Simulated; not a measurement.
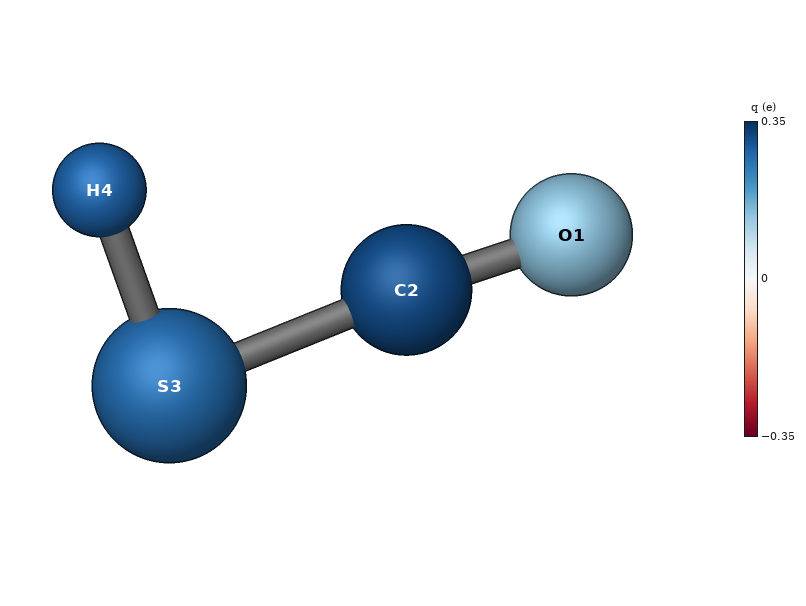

Atoms are coloured by their Mulliken charges. The species has charge +1 and is a spin singlet. The computed structure is the end point of a PBE0-D4/def2-TZVP optimisation. No frequency run is at hand to confirm it as a minimum. Properties computed with RKS PBE0-D4/def2-TZVP.

> Which atom carries the highest charge (most positive or least negative)?

C2 (0.31 e).

> And the lowest?

O1 (0.14 e).

List the Mulliken charges.

```csv
atom,value (e)
O1,0.14
C2,0.31
S3,0.27
H4,0.28
```

Mulliken values depend strongly on the basis set and can even reverse the polarity of a bond.

The PBE0-D4/def2-TZVP run behind this (4 atoms in its input) took 8.5 s of wall time on 2 threads of Arm Neoverse V2. The host was shared, so the time is rough. The program was a development build.
